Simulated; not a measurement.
# Zr4CuS8: the cost of one run

Computed with an electronic-structure code (DFT PBE+D3(BJ), scalar-relativistic, plane waves, PAW, unless a step's input says otherwise).

3 further runs of the same task are left out: 1 that didn't finish, 2 set aside as unsound or not needed.

## (1) The system as given

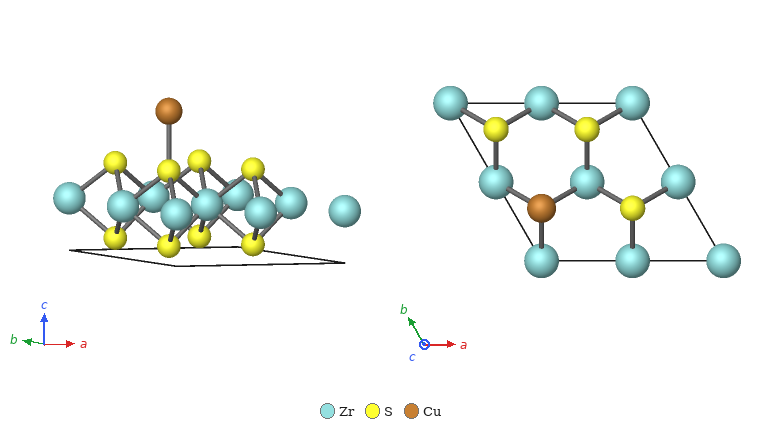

The starting structure, seen from the side (left, normal up) and from above (right) (zirconium light teal, sulfur yellow, copper orange; 1×1 surface cells, with atoms on the cell's edges repeated; the outline under the slab is one cell, and the vacuum is left out).

As a file:

```
Zr S Cu
1.0
     7.08345    0.00000    0.00000
    -3.54172    6.13444    0.00000
     0.00000    0.00000   20.45141
Zr S Cu
4 8 1
Cartesian
  0.0000 0.0000 5.5757
  -1.7709 3.0672 5.5757
  3.5417 0.0000 5.5757
  1.7709 3.0672 5.5757
  0.0000 2.0448 7.1514
  -1.7709 5.1120 7.1514
  3.5417 2.0448 7.1514
  1.7709 5.1120 7.1514
  0.0000 2.0448 4.0000
  -1.7709 5.1120 4.0000
  3.5417 2.0448 4.0000
  1.7709 5.1120 4.0000
  0.0000 2.0448 9.6514
```

This is the geometry at the first point of the grid.

## (3) Plan of the scan

Atoms count from 1 in the order of the input.

Cu is moved over the surface cell at a fixed height above a rigid substrate; the origin of the map has the adsorbate above S5; the height is held at 2.50 Å.

First coordinate, position of Cu13 along the first surface vector, from above S5: 6 values from 0.000 to 0.833, periodic. Second coordinate, position of Cu13 along the second surface vector, from above S5: 6 values from 0.000 to 0.833, periodic.

Nothing else is relaxed. Points are written as (first, second).

The two vectors of the plane (Å): (3.542, 0.000, 0.000); (-1.771, 3.067, 0.000).

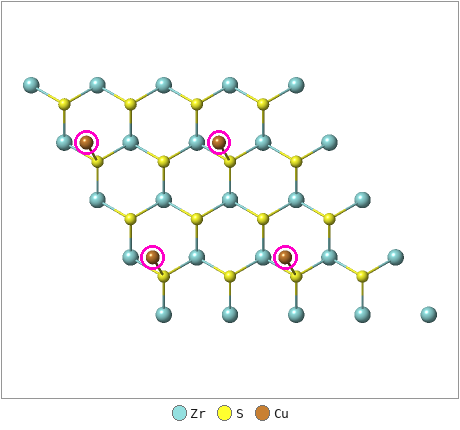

The geometry at (0/6, 2/6) of the map's two axes. Rings mark the moved atoms.

(The set-up runs are not shown.)

## (4) Grid point (0/6, 0/6) of the map's two axes

File input.yaml:

```yaml
crystal:
  lattice:
    - [7.0834467283, 1.0e-10, 0.0]
    - [-3.5417233642, 6.134444813, 0.0]
    - [0.0, 0.0, 20.4514113258]
  atoms:
    - { symbol: Zr, position: [0.0, 0.0, 0.2726318284] }
    - { symbol: Zr, position: [0.0, 0.5, 0.2726318284] }
    - { symbol: Zr, position: [0.5, 0.0, 0.2726318284] }
    - { symbol: Zr, position: [0.5, 0.5, 0.2726318284] }
    - { symbol: S, position: [0.1666666667, 0.3333333333, 0.3496781328] }
    - { symbol: S, position: [0.1666666667, 0.8333333333, 0.3496781328] }
    - { symbol: S, position: [0.6666666667, 0.3333333333, 0.3496781328] }
    - { symbol: S, position: [0.6666666667, 0.8333333333, 0.3496781328] }
    - { symbol: S, position: [0.1666666667, 0.3333333333, 0.195585524] }
    - { symbol: S, position: [0.1666666667, 0.8333333333, 0.195585524] }
    - { symbol: S, position: [0.6666666667, 0.3333333333, 0.195585524] }
    - { symbol: S, position: [0.6666666667, 0.8333333333, 0.195585524] }
    - { symbol: Cu, position: [0.1666666667, 0.3333333333, 0.4719190853], spin: 1.0 }
basis:
  ecutwfc: 420
kpoints:
  mp_grid: { grid: [6, 6, 1] }
hamiltonian:
  xc: pbe
  pseudopotentials: { kind: paw, paw: { folder: soft_1 } }
  dispersion: d3bj
scf:
  occupations: { method: gaussian, width: 0.05 }
output:
  forces: true
  eigenvalues: true
  populations: true
magnetization:
  spin_polarized: true
efield:
  axis: 3
  dipole_correction: true
  ramp_width: 0.04
```

On the command line:

```bash
> dft run input.yaml --threads 2 --pin off --max-ram 6144MiB --backend cpu --events-out ev --progress --plain --runs-dir out
```

Q: Estimate wall time and peak memory on 2 threads of AMD EPYC 9R45 (Zen 5), shared host.

About 27 s, with a peak of 1.6 GiB.
